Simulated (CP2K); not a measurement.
Consider pyridinium at its PBE geometry (Å).

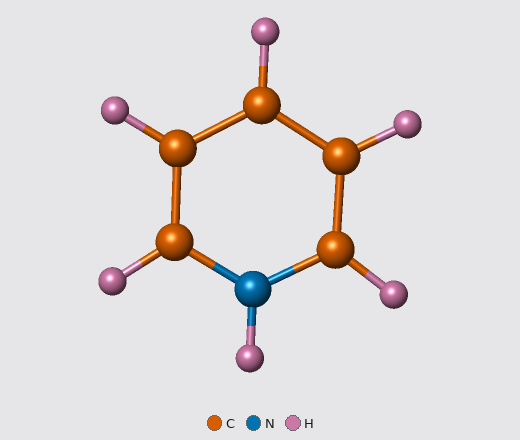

The molecule (carbon orange, nitrogen blue, hydrogen pink).

```xyz
12

C     1.3940   -0.0097    0.0310
C     0.7027    1.2075    0.0225
C    -0.6826    1.1986   -0.0109
N    -1.3328    0.0101   -0.0345
C    -0.6982   -1.1886   -0.0234
C     0.6867   -1.2175    0.0097
H     2.4832   -0.0168    0.0563
H     1.2287    2.1596    0.0408
H    -1.3003    2.0937   -0.0172
H    -2.3547    0.0156   -0.0537
H    -1.3271   -2.0760   -0.0388
H     1.2004   -2.1766    0.0183
```

Method: CP2K XAS_TDP, all-electron GAPW, PBEh(45%), aug-cc-pVDZ, TDA, GW2X-corrected core level, no relativity.

**Question.** Where do the N K-edge lines lie, and how strong are they?

Leading lines: N4 402.05 eV. The leading line of an atom is its first one with 35 % of the strongest within 2.5 eV of its lowest line over the strength cut. Core ionisation energies at this level: N4 413.55 eV.

The first six lines of each atom with a strength over 0.0015:

```
                    atom  energy (eV)  states  strength, one atom  above the computed threshold
N4 (bonded to 2 C and H)       402.05       1              0.0389                              
                               405.92       1              0.0204                              
                               408.50       1              0.0067                              
                               408.94       1              0.0070                              
                               409.42       1              0.0024                              
                               409.58       1              0.0101
```

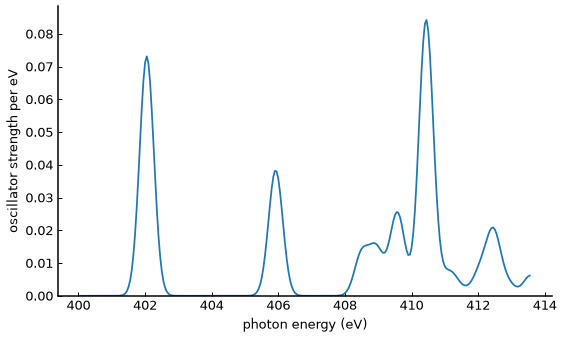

All atoms added, broadened by 0.5 eV.

Lines are vertical, at one geometry, with no vibrational structure. GW2X ionisation energies and lines can be off by 1 to 2 eV either way, and a good line position may hide errors that cancel. These values hold no scalar relativity, about 0.2 eV for N 1s. Rydberg lines, and the discretised continuum above threshold, depend on the basis and the box. The ion (charge +1) is isolated, with no counter-ion or solvent.

Measured cost: 16 s on 4 threads of Arm Neoverse V1, shared host (CP2K, core-level spectrum, PBEh(45%), all-electron, C5H6N, 12 atoms, charge +1, basis aug-cc-pVDZ).

[Banner, clock and machine lines of the logs are left out without a mark of their own.]

[Logs are printed without paths, hosts, clocks, repeated set-up lines and the standing remarks that a program may print on its own settings, such as how far it seeks lower states.]

[Hosts, paths, dates, database ids (printed as entryN), source tags and the programs' standing remarks are cut or masked in the printed files.]
